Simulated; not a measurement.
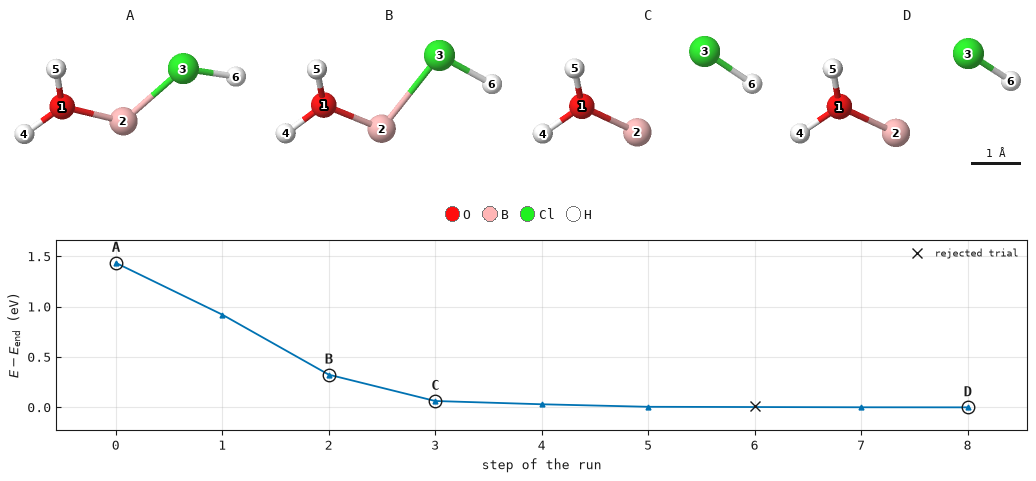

Frames of a relaxation of BH3OCl (charge +1), marked on the history of the run. A ball-and-stick model, seen at a tilt.

It is one of the separated reactants of a reaction.

Computed with an electronic-structure code, RKS PBE-D4/def2-SVP.

Input file:
```yaml
crystal:
  periodic: [false, false, false]
  atoms:
    - {symbol: O, position_ang: [-0.491206, 0.187220, -0.548190]}
    - {symbol: B, position_ang: [0.352394, -0.148671, 0.597299]}
    - {symbol: Cl, position_ang: [1.928189, -0.601537, 0.234120]}
    - {symbol: H, position_ang: [-1.419978, 0.462484, -0.449676]}
    - {symbol: H, position_ang: [-0.168609, 0.153483, -1.468124]}
    - {symbol: H, position_ang: [2.638108, -1.087335, 1.248475]}
basis:
  gaussian: {orbitals: def2-SVP}
total_charge: 1
hamiltonian: {xc: pbe, dispersion: d4}
relax: {f_tol: 0.03, max_steps: 250}
```

Launched with:
```bash
dft run in.yaml --threads 2 --pin off --events-out ev --progress --plain --max-ram 4352MiB
```

### Describe the path.

The energy falls by 1.436 eV in 7 accepted moves (8 points after the start). Largest force component: 3.5 eV/Å at the start, 0.0086 eV/Å at the end. The line search rejected the trial step at point 6 of the run. Cl3 moves most after the best rigid fit: 0.36 Å. Largest moves by element: Cl 0.36 Å, B 0.32 Å, H 0.10 Å, O 0.01 Å. Near-neighbour distances that change, for instance: B2–Cl3 1.679 → 2.296 Å, O1–B2 1.462 → 1.551 Å, O1–H5 0.975 → 0.995 Å, Cl3–H6 1.330 → 1.311 Å. Bonds break: B2–Cl3 (1.68 → 2.30 Å). Among the angles between lasting bonds that change: B2–O1–H5 122.7° → 135.4°, B2–O1–H4 122.4° → 113.1°, H4–O1–H5 114.9° → 111.5°. The run took 6 s on 2 threads of Arm Neoverse V2, with other jobs on the host. From step 0 to 2: Cl3 moves most (0.28 Å), energy −1.111 eV. From step 2 to 3: Cl3 moves most (0.15 Å), energy −0.262 eV. From step 3 to 8: Cl3 moves most (0.12 Å), energy −0.063 eV.

```csv
step,"E − E(0), eV","largest force component, eV/Å",note
0,0.0000,3.4512,
1,-0.5143,3.2208,
2,-1.1107,1.9679,
3,-1.3725,1.3285,
4,-1.4049,0.6877,
5,-1.4302,0.2196,
6,-1.4270,0.1479,rejected
7,-1.4348,0.1094,
8,-1.4356,0.0086,
```
